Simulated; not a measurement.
# In2S (model cell, started as cuprite): phonon inputs changed

Aim: a phonon run on In2S (model cell, started as cuprite) at the usual settings, then tests of other inputs against it.

Program: an electronic-structure code. Level of theory: DFT PBEsol, scalar-relativistic, plane waves, PAW. Results are calculated unless marked as measured.

The structure was built from a prototype and need not be the compound's stable phase.

### 1. Starting point

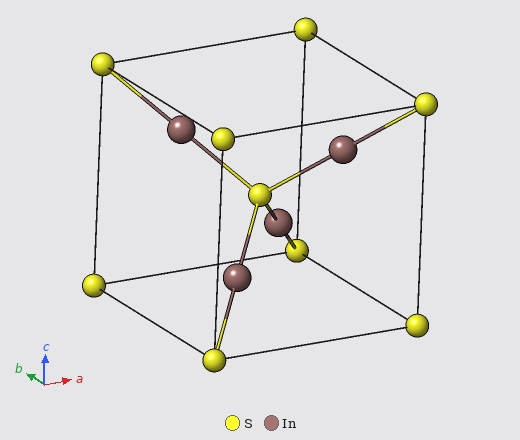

Start, viewed slightly off an axis; sulfur yellow, indium brown. Bonds to atoms that aren't drawn are left out. Some periodic images of atoms are drawn too.

### 2. Linear response at the zone centre

The cell comes from relaxations at this level that are not shown. The zone centre comes first: it holds the modes that light can see, as far as symmetry allows. No field response is asked, since the mesh shows no gap.

Contents of input.yaml:

```yaml
crystal:
  lattice:
    - [6.2898146533, 0.0, 0.0]
    - [0.0, 6.2898146533, 0.0]
    - [0.0, 0.0, 6.2898146533]
  atoms:
    - { symbol: S, position: [0.0, 0.0, 0.0] }
    - { symbol: S, position: [0.5, 0.5, 0.5] }
    - { symbol: In, position: [0.25, 0.25, 0.25] }
    - { symbol: In, position: [0.75, 0.75, 0.25] }
    - { symbol: In, position: [0.75, 0.25, 0.75] }
    - { symbol: In, position: [0.25, 0.75, 0.75] }
kpoints:
  mp_grid: { grid: [6, 6, 6] }
hamiltonian:
  xc: pbesol
scf:
  occupations: { method: methfessel_paxton, width: 0.2 }
output:
  eigenvalues: true
phonons:
  method: dfpt
```

On the command line:

```bash
> dft run input.yaml --threads 8 --pin off --max-ram 14336MiB --backend cpu --events-out ev --progress --plain --runs-dir out
```

Numbers of over 12 decimals in the logs are rounded to 6 here.

Output:

```text
Engine: dft, aarch64-unknown-linux-gnu
Pseudopotentials: kind: paw
Pseudopotential: S, paw, valence charge 6, recommended cutoff 420 eV (normal), S.paw
Pseudopotential: In, paw, valence charge 13, recommended cutoff 420 eV (normal), In.paw
Functional definition: PBEsol
  exchange = pbesol_x
  correlation = pbesol_c
Crystal: 6 atoms, lattice volume = 248.836 Å³
Basis set: ecut = 420 eV, 4945 PW (Γ), exchange–correlation on 96×96×96 points (8 copies of the dense FFT grid, shifted against one another)
Bands: 39, of which v1, the nominal top of the filled ones, is band 32 counted from 1 (31 counted from 0)
Symmetry: 48 space group operations
k-points: 68 of 216 (irreducible under 2 space group operations, time reversal used)
Non-local potential: S, projectors of the file, l = 0: 2, l = 1: 2, l = 2: 2
Non-local potential: In, projectors of the file, l = 0: 2, l = 1: 2, l = 2: 2, l = 3: 2
PAW form: soft (Blöchl's): semilocal exchange-correlation on the pseudo side does not see the compensation charge
PAW frozen core: S, regenerated for the run's functional, and the local potential with it (the file was generated under x = pbe(κ = 0.804, μ = 0.219515), c = pbe(β = 0.066725))
PAW frozen core: In, regenerated for the run's functional, and the local potential with it (the file was generated under x = pbe(κ = 0.804, μ = 0.219515), c = pbe(β = 0.066725))
PAW one-centre angular grid: S, 110 points (default); XC on 64 Gauss nodes
PAW one-centre angular grid: In, 590 points (default); XC on 64 Gauss nodes
Initial density: superposition of atomic densities (neutral atoms: chi_scale 0, normalization atom), corrected by the library's trained network
Initial wavefunctions: pseudopotential atomic-orbital guess
Functional: x = pbesol(κ = 0.804, μ = 0.123457), c = pbesol(β = 0.046)
SCF iter   1: F=—  HF=-23868.577491 eV  |F-HF|=—  |Δ(HF+E_count)|=         —  Δρ=3.81e-3  dr2=8.00e-2  ethr=1.77e-3  ⟨swp⟩=7.1  Hψ=10359  notcnv=0
preconditioner: auto → LDOS  [metal: Δε(μ)=0.016 eV  Ē_g=12.517 eV  σ=0.200 eV  W_gap=0.07  n_scr=32 (ndim 8)  ℏωp=18.8 eV  f_vac=0.041  D(μ)=6.77/eV (n_scr^D=32)  β→1.0]
SCF iter   2: F=—  HF=-23868.569589 eV  |F-HF|=—  |Δ(HF+E_count)|=   7.90e-3  S|Δr|=    0.00e0  Δρ=1.55e-3  dr2=1.55e-2  ethr=1.25e-4  ⟨swp⟩=1.4  Hψ=4066  notcnv=0
SCF iter   3: F=—  HF=-23868.570278 eV  |F-HF|=—  |Δ(HF+E_count)|=   6.89e-4  S|Δr|=    0.00e0  Δρ=1.22e-3  dr2=3.71e-3  ethr=2.43e-5  ⟨swp⟩=2.0  Hψ=4758  notcnv=0
SCF iter   4: F=—  HF=-23868.568869 eV  |F-HF|=—  |Δ(HF+E_count)|=   1.41e-3  S|Δr|=    0.00e0  Δρ=3.11e-4  dr2=2.23e-4  ethr=5.79e-6  ⟨swp⟩=2.0  Hψ=4778  notcnv=0
SCF iter   5: F=—  HF=-23868.568823 eV  |F-HF|=—  |Δ(HF+E_count)|=   4.54e-5  S|Δr|=    0.00e0  Δρ=4.39e-5  dr2=1.19e-5  ethr=3.48e-7  ⟨swp⟩=2.1  Hψ=4431  notcnv=0
SCF iter   6: F=—  HF=-23868.568822 eV  |F-HF|=—  |Δ(HF+E_count)|=   1.29e-6  S|Δr|=    0.00e0  Δρ=7.21e-6  dr2=2.52e-7  ethr=1.86e-8  ⟨swp⟩=3.0  Hψ=5340  notcnv=0
SCF iter   7: F=—  HF=-23868.568783 eV  |F-HF|=—  |Δ(HF+E_count)|=   3.91e-5  S|Δr|=    0.00e0  Δρ=1.60e-6  dr2=7.05e-9  ethr=3.94e-10  ⟨swp⟩=3.0  Hψ=5381  notcnv=0
SCF iter   8: F=—  HF=-23868.568783 eV  |F-HF|=—  |Δ(HF+E_count)|=   6.46e-9  S|Δr|=    0.00e0  Δρ=3.19e-7  dr2=3.12e-10  ethr=1.10e-11  ⟨swp⟩=3.0  Hψ=4906  notcnv=0
SCF iter   9: F=-23868.568783 eV  HF=-23868.568783 eV  |F-HF|=3.64e-12  |Δ(HF+E_count)|=    0.00e0  S|Δr|=    0.00e0  Δρ=4.06e-8  dr2=3.73e-12  ethr=1.00e-12  ⟨swp⟩=9.3  Hψ=14495  notcnv=0
SCF 1 converged in 9 iterations: F = -23868.568783 eV  dr2 = 3.73e-12
  greatest PAW one-centre occupation: 0.984 electrons in one spin orbital (limit 2), on the In atom at site 5 (counted from 0), in its partial waves of l = 2
DFPT response loops at Γ: preconditioner auto → Kerker (q_TF=auto, 2.176 Å⁻¹) (partly filled bands, converged f_vac=0.043); β = 1.00, the filter's whole step (`scf.mixing.beta` (0.50) is not read by the response loops under this deck's `scf.mixing.preconditioner`; to damp them name `kerker` or `kerker_dos`, under which they read `scf.mixing.beta`, and type it under 1.00, their step now; both keys bind the ground state too); Broyden in place of MSR1
SCF converged after 9 iterations
Stability not checked: this state was not tested for a lower state beside it, because cold or Methfessel-Paxton smearing, or corrected tetrahedra, fill the levels in a way that the test cannot read (fill_not_monotonic; see scf.lower_state_search)
Free energy (F): -23868.568783 eV
Harris-Foulkes:  -23868.568783 eV  (|F-HF|=3.64e-12)
Internal energy: -23868.573701 eV  (E = F + TS)
E sigma→0 (E₀):  -23868.570013 eV
Entropy (-TS):   0.004918 eV (0.820 meV/atom)
Fermi energy:    3.603635 eV
--- Per-component energies (eV) ---
  E_band       = -449.305525
  E_kinetic    = 1168.221391
  E_local      = -6418.790596  (includes V_loc(G=0)·N_el)
  E_nonlocal   = 1528.015959
  E_hartree    = 2516.838750
  E_xc         = -1043.271659
  E_vxc        = -568.426196  (∫ρ·V_xc dr)
  E_paw        = -17486.535235  (= ΣΔE_a)
  E_vpaw       = -1192.003566  (= ΣTr[D̂ρ^β])
  E_aug_tail   = 0.000104  (compensation charges beyond the density's cutoff)
  E_ewald      = -4134.119924
  E_core_change = 1.067509  (= ΣΔE_core)
  E_smearing   = 0.004918  (= −TS)
  E_closure    = 0.000000  (closes the sum)
  Σ components = -23868.568783   (vs F -23868.568783, Δ=0.00e0)
--- Band table (eV; the first three rows and the last of 68) ---
  k-point 0: bands = [... 28 lower, 0.4412, 3.0961, 3.0961, 3.8620, 3.8620, 3.8620, 5.9360, 5.9360, ... 3 higher]
  k-point 1: bands = [... 28 lower, 0.8345, 3.2047, 3.3361, 3.6723, 3.7451, 3.7451, 5.5033, 5.9561, ... 3 higher]
  k-point 2: bands = [... 28 lower, 1.5638, 3.0920, 3.5268, 3.5578, 3.5578, 4.0473, 4.7415, 5.8280, ... 3 higher]
  k-point 67: bands = [... 28 lower, 1.2517, 3.5837, 3.5837, 3.5837, 3.9926, 3.9926, 3.9926, 6.4032, ... 3 higher]
--- Phonons (Γ-DFPT): 2 representative perturbations + reference, on 68 of 216 k-points (Σ response iterations 6) ---
  k mesh reduced under 2 symmetry operations, with k and −k counted as one. Each operation leaves every solved perturbation unchanged. A smaller set is not used because it would not reduce the number of displacements times k-points to solve
  ASR residual: 1.325e-5 → 0.000e0 eV/Å²; symmetrization residual: 5.618e-6 eV/Å²
  ASR residual per site (eV/Å²): 4.63e-6 4.63e-6 1.33e-5 1.33e-5 1.33e-5 1.33e-5
  Γ frequencies (cm⁻¹): -220.14 -220.14 -220.14 -189.92 -189.92 -189.92 -89.23 -89.23 -89.23 -84.76 -84.76 0.00 0.00 0.00 47.89 47.89 47.89 128.01
  non-analytic LO–TO correction: not included (Born effective charges unavailable; polar crystals: no LO–TO splitting at Γ)
```

The job ended after 34 s (8 threads of Arm Neoverse V2, shared host; peak memory 2.7 GiB).

In the SCF lines HF is the Harris–Foulkes energy and dr2 the Hartree energy of the density residual, in eV; the loop may stop once dr2 is under the threshold and the program's other checks hold. Hψ counts applications of the Hamiltonian.

Numbers from this step:

- volume per atom: 41.47 Å³
- gap on the k-mesh: 0 eV
- sum-rule residual before enforcement: 1.33e-5 eV/Å²
- point group: m-3m
- highest optical mode at the zone centre (no LO-TO term): 128.0 cm⁻¹
- lowest optical zone-centre mode: -220.1 cm⁻¹

Patterns of degenerate modes are one choice out of their space. Modes at Γ, with each element's share of the kinetic energy (negative means imaginary):

```
mode  frequency (cm⁻¹)  symmetry  S %  In %
   1            -220.1       T2g  100     0
   2            -220.1       T2g  100     0
   3            -220.1       T2g  100     0
   4            -189.9       T1u   87    13
   5            -189.9       T1u   87    13
   6            -189.9       T1u   87    13
   7             -89.2       T2u    0   100
   8             -89.2       T2u    0   100
   9             -89.2       T2u    0   100
  10             -84.8        Eu    0   100
  11             -84.8        Eu    0   100
  12               0.0  acoustic   12    88
  13               0.0  acoustic   12    88
  14               0.0  acoustic   12    88
  15              47.9       T1u    1    99
  16              47.9       T1u    1    99
  17              47.9       T1u    1    99
  18             128.0       A2u    0   100
```

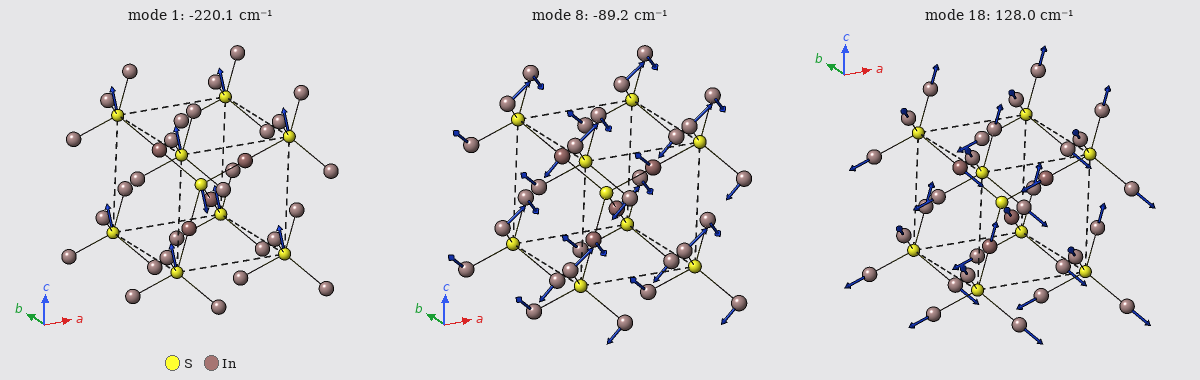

Displacement patterns of modes 1, 8 and 18 at Γ; arrows are exaggerated. Some periodic images of atoms are drawn too.

Before it was imposed, the acoustic sum rule was missed by 1.3e-5 eV/Å². Small misses are needed for a sound result but don't prove that mesh and cutoff are converged. The lowest optical mode is imaginary, 220.1i cm⁻¹, so the energy falls along it.

### 3. Response at finite wavevector

Stability and thermal properties need the whole zone. Linear response on a 2×2×2 q mesh gives force constants as far as a supercell of that size would.

Changes to input.yaml since step 2:

```diff
@@ -22 +22,8 @@
   method: dfpt
+  qmesh: [2, 2, 2]
+  temperatures: { t_max: 1000, t_step: 50 }
+  qpath:
+    path:
+      - [[0.0, 0.0, 0.0], [0.0, 0.5, 0.0], [0.5, 0.5, 0.0], [0.0, 0.0, 0.0], [0.5, 0.5, 0.5], [0.0, 0.5, 0.0]]
+      - [[0.5, 0.5, 0.5], [0.5, 0.5, 0.0]]
+    npoints: 10
```

Output:

```text
Warning: phonons: the dynamical matrix that this run interpolates holds no multipole term above the dipole-dipole one, and a site of this crystal is no centre of inversion, so its interpolated transverse optical and acoustic branches and sound speeds can stay off near Gamma, and the density of states and the thermodynamics with them. What a run solves at a wave vector of phonons.qpoints, Gamma apart, where the deck admits one, is free of this, and under fd what a larger phonons.supercell samples
[...]
Crystal: 6 atoms, lattice volume = 248.836 Å³
Basis set: ecut = 420 eV, 4945 PW (Γ), exchange–correlation on 96×96×96 points (8 copies of the dense FFT grid, shifted against one another)
Bands: 39, of which v1, the nominal top of the filled ones, is band 32 counted from 1 (31 counted from 0)
Symmetry: 48 space group operations
k-points: 20 of 216
[...]
SCF iter   1: F=—  HF=-23868.576135 eV  |F-HF|=—  |Δ(HF+E_count)|=         —  Δρ=3.87e-3  dr2=8.05e-2  ethr=1.77e-3  ⟨swp⟩=7.0  Hψ=3030  notcnv=0
[...]
SCF iter   9: F=-23868.568783 eV  HF=-23868.568783 eV  |F-HF|=7.28e-12  |Δ(HF+E_count)|=  2.18e-11  S|Δr|=    0.00e0  Δρ=3.52e-8  dr2=2.30e-12  ethr=1.00e-12  ⟨swp⟩=9.4  Hψ=4312  notcnv=0
SCF 1 converged in 9 iterations: F = -23868.568783 eV  dr2 = 2.30e-12
[...]
iter 1 solved again at ethr=3.52e-7 eV; its pass at ethr=3.10e-3 eV (dr2=2.25e-4 eV) is discarded
SCF iter   1: F=—  HF=-23868.568825 eV  |F-HF|=—  |Δ(HF+E_count)|=         —  Δρ=2.38e-7  dr2=6.81e-11  ethr=3.52e-7  ⟨swp⟩=3.3  Hψ=5353  notcnv=0
eigensolver tolerance schedule: the retry pair's looser diagonalisation over-reported the residual by 3306280.67 of it (diagonalisation noise at an unbounded share of the residual, at the tolerance the schedule requests for it); recorded, not acted on — ethr = c·dr2/N_el stays at c = 1.0e-1
[...]
SCF iter   2: F=—  HF=-23868.568783 eV  |F-HF|=—  |Δ(HF+E_count)|=   4.22e-5  S|Δr|=    0.00e0  Δρ=2.90e-7  dr2=9.39e-11  ethr=1.00e-12  ⟨swp⟩=3.6  Hψ=2163  notcnv=0
[...]
SCF iter   4: F=-23868.568783 eV  HF=-23868.568783 eV  |F-HF|=1.82e-11  |Δ(HF+E_count)|=  3.64e-12  S|Δr|=    0.00e0  Δρ=8.37e-8  dr2=9.20e-12  ethr=1.00e-12  ⟨swp⟩=4.7  Hψ=2033  notcnv=0
SCF 2 converged in 4 iterations: F = -23868.568783 eV  dr2 = 9.20e-12
[...]
phonons: the bands overlap, so this run is a metal and interpolates without the dipole-dipole term. If the crystal is really an insulator or semiconductor, its LO-TO splitting is missing
NSCF: frozen V_eff on 20 k-points
[...]
DFPT response loops at q = (0, 0, 0) (fractional): preconditioner auto → Kerker (q_TF=auto, 2.176 Å⁻¹) (partly filled bands, converged f_vac=0.043); β = 1.00, the filter's whole step (`scf.mixing.beta` (0.50) is not read by the response loops under this deck's `scf.mixing.preconditioner`; to damp them name `kerker` or `kerker_dos`, under which they read `scf.mixing.beta`, and type it under 1.00, their step now; both keys bind the ground state too); Broyden in place of MSR1
[...]
SCF converged after 9 iterations
[...]
Free energy (F): -23868.568783 eV
[...]
Internal energy: -23868.573701 eV  (E = F + TS)
E sigma→0 (E₀):  -23868.570013 eV
Entropy (-TS):   0.004918 eV (0.820 meV/atom)
Fermi energy:    3.603635 eV
[...]
--- Band table (eV; the first three rows and the last of 20) ---
  k-point 0: bands = [... 28 lower, 0.4412, 3.0961, 3.0961, 3.8620, 3.8620, 3.8620, 5.9360, 5.9360, ... 3 higher]
  k-point 1: bands = [... 28 lower, 0.8345, 3.2047, 3.3361, 3.6723, 3.7451, 3.7451, 5.5033, 5.9561, ... 3 higher]
  k-point 2: bands = [... 28 lower, 1.5638, 3.0920, 3.5268, 3.5578, 3.5578, 4.0473, 4.7415, 5.8280, ... 3 higher]
  k-point 19: bands = [... 28 lower, 1.2517, 3.5837, 3.5837, 3.5837, 3.9926, 3.9926, 3.9926, 6.4032, ... 3 higher]
--- Phonons (Γ-DFPT): 2 representative perturbations + reference (Σ response iterations 6) ---
  ASR residual: 3.612e-5 → 0.000e0 eV/Å²; symmetrization residual: 3.012e-6 eV/Å²
  ASR residual per site (eV/Å²): 8.40e-6 8.40e-6 3.61e-5 3.61e-5 3.61e-5 3.61e-5
[...]
--- Phonons (arbitrary-q DFPT): 4 irreducible q on the 2×2×2 mesh ---
  q = [0.0000, 0.0000, 0.0000] (star 1, of the zone-centre solve; hermiticity 1.28e-6, symmetrization 1.90e-12): -220.14 -220.14 -220.14 -189.92 -189.92 -189.92 -89.23 -89.23 -89.23 -84.76 -84.76 -0.00 -0.00 -0.00 47.89 47.89 47.89 128.01
  q = [0.0000, 0.0000, -0.5000] (star 3, 4 solved perturbations in 284 linear systems a pass and spin channel, the states on 112 of 216 k-point pairs; hermiticity 1.99e-6, symmetrization 3.81e-12): -228.86 -228.86 -182.47 -182.47 -91.38 -91.38 -84.79 -84.79 -62.30 -62.30 -33.64 -33.64 -28.05 -28.05 53.67 53.67 88.63 88.63
[...]
sum rule: each row above includes the acoustic sum rule's correction from the zone centre's row sums; it moved no ω² by more than (0.32 cm⁻¹)²
  mesh force constants: q→R imaginary residual 2.02e-17; ASR residual 3.612e-5 → 0.000e0 eV/Å²; symmetrization residual 1.776e-15 eV/Å²
  interpolated dispersion: 62 rows × 18 modes
  density of states and harmonic sums: on the 10×10×10 q-mesh, interpolated from the force constants of a 2×2×2 supercell (no non-analytic term)
  largest difference from the sums on the solved wave vectors: F 1.03e-1 eV, S 1.27e-4 and C_V 2.60e-5 eV/K
  zero-point energy: 0.017723 eV/cell   skipped modes (ω ≤ 0): 763, of them read as no rigid motion or as one in doubt: 760 (1.372e1 modes/cell left out, lowest -235.02 cm⁻¹)   left out of the sums: 7.62e-1 of the cell's modes: C_V's classical limit lies that fraction below 3 k_B per atom; for a crystal, a wire or a layer, F and S can be off by more, and a phonons.interpolated_qmesh denser along its periods is the remedy for the sampling
```

It took 2.6 min on 8 threads; peak memory 3.1 GiB; 20 min of CPU time.

This step gave:

* sum-rule residual before enforcement: 3.61e-5 eV/Å²
* lowest frequency on the path: -235.2 cm⁻¹
* highest frequency on the path or at a solved wavevector: 136.7 cm⁻¹
* lowest mode on the q mesh (acoustic modes at Γ apart): -228.9 cm⁻¹

Frequencies (cm⁻¹) solved at each irreducible wavevector; negative means imaginary. Frequencies by wavevector, by row:

```
q in reciprocal lattice units  star  mode 1  mode 2  mode 3  mode 4  mode 16  mode 17  mode 18
                        0 0 0     1  -220.1  -220.1  -220.1  -189.9     47.9     47.9      128
                     0 0 -0.5     3  -228.9  -228.9  -182.5  -182.5     53.7     88.6     88.6
                  0 -0.5 -0.5     3  -225.8  -225.8  -187.4  -187.4     50.4     92.6     92.6
               -0.5 -0.5 -0.5     1  -215.7  -215.7  -215.7  -157.6     57.5     57.5    136.7
```

Symmetry leaves 4 wavevectors to solve. The lowest mode among them, the acoustic zeros apart, lies at q = (0, 0, -0.5) and is imaginary, 228.9i cm⁻¹, so the energy falls along it. Between them the interpolated path dips to 235i cm⁻¹.

### 4. Test: a smaller cell

The change under test: a smaller cell. A smaller cell should stiffen most modes. Against the base run the input also has a cap on SCF iterations.

Changes to input.yaml since step 3:

```diff
@@ -2,5 +2,5 @@
   lattice:
-    - [6.2898146533, 0.0, 0.0]
-    - [0.0, 6.2898146533, 0.0]
-    - [0.0, 0.0, 6.2898146533]
+    - [5.9753239206, 0.0, 0.0]
+    - [0.0, 5.9753239206, 0.0]
+    - [0.0, 0.0, 5.9753239206]
   atoms:
@@ -18,2 +18,3 @@
   occupations: { method: methfessel_paxton, width: 0.2 }
+  max_iter: 90
 output:
```

Output:

```text
[...]
Crystal: 6 atoms, lattice volume = 213.346 Å³
Basis set: ecut = 420 eV, 4139 PW (Γ), exchange–correlation on 80×80×80 points (8 copies of the dense FFT grid, shifted against one another)
Bands: 39, of which v1, the nominal top of the filled ones, is band 32 counted from 1 (31 counted from 0)
Symmetry: 48 space group operations
k-points: 20 of 216
[...]
SCF iter   1: F=—  HF=-23868.405625 eV  |F-HF|=—  |Δ(HF+E_count)|=         —  Δρ=3.83e-3  dr2=2.91e-2  ethr=1.77e-3  ⟨swp⟩=7.0  Hψ=2982  notcnv=0
[...]
SCF iter   9: F=-23868.400763 eV  HF=-23868.400763 eV  |F-HF|=7.28e-12  |Δ(HF+E_count)|=  7.28e-12  S|Δr|=    0.00e0  Δρ=5.55e-8  dr2=7.69e-12  ethr=1.00e-12  ⟨swp⟩=9.1  Hψ=4301  notcnv=0
SCF 1 converged in 9 iterations: F = -23868.400763 eV  dr2 = 7.69e-12
[...]
SCF iter   4: F=-23868.400763 eV  HF=-23868.400763 eV  |F-HF|=3.64e-12  |Δ(HF+E_count)|=  1.46e-11  S|Δr|=    0.00e0  Δρ=5.15e-8  dr2=8.29e-12  ethr=1.00e-12  ⟨swp⟩=4.7  Hψ=2043  notcnv=0
SCF 2 converged in 4 iterations: F = -23868.400763 eV  dr2 = 8.29e-12
[...]
SCF converged after 9 iterations
[...]
Free energy (F): -23868.400763 eV
[...]
Internal energy: -23868.410576 eV  (E = F + TS)
E sigma→0 (E₀):  -23868.403216 eV
Entropy (-TS):   0.009813 eV (1.636 meV/atom)
Fermi energy:    4.902387 eV
[...]
--- Band table (eV; the first three rows and the last of 20) ---
  k-point 0: bands = [... 28 lower, 0.9741, 3.9890, 3.9890, 5.4078, 5.4078, 5.4078, 7.3666, 7.3666, ... 3 higher]
  k-point 1: bands = [... 28 lower, 1.7072, 4.1146, 4.2802, 5.2042, 5.2307, 5.2307, 6.8126, 7.3795, ... 3 higher]
  k-point 2: bands = [... 28 lower, 2.6457, 4.4130, 4.4871, 4.9660, 4.9660, 5.2718, 5.9001, 7.1526, ... 3 higher]
  k-point 19: bands = [... 28 lower, 3.1336, 4.9273, 4.9273, 4.9273, 5.0555, 5.0555, 5.0555, 7.9522, ... 3 higher]
[...]
ASR residual: 1.366e-4 → 0.000e0 eV/Å²; symmetrization residual: 2.684e-6 eV/Å²
  ASR residual per site (eV/Å²): 1.37e-4 1.37e-4 1.48e-5 1.48e-5 1.48e-5 1.48e-5
[...]
--- Phonons (arbitrary-q DFPT): 4 irreducible q on the 2×2×2 mesh ---
[...]
interpolated dispersion: 62 rows × 18 modes
[...]
```

The job ended after 2.2 min (8 threads; peak memory 2.7 GiB).

The run finished. A setting was moved off its sound value on purpose, so it serves as a test and not as the result.

The fault put into the input: a cell 5 % too short on each side.

(Continued in part 2 of 2.)

[Logs are printed without paths, hosts, clocks, repeated set-up lines and the standing remarks that a program may print on its own settings, such as how far it seeks lower states.]

[Hosts, paths, dates, database ids (printed as entryN), source tags and the programs' standing remarks are cut or masked in the printed files.]
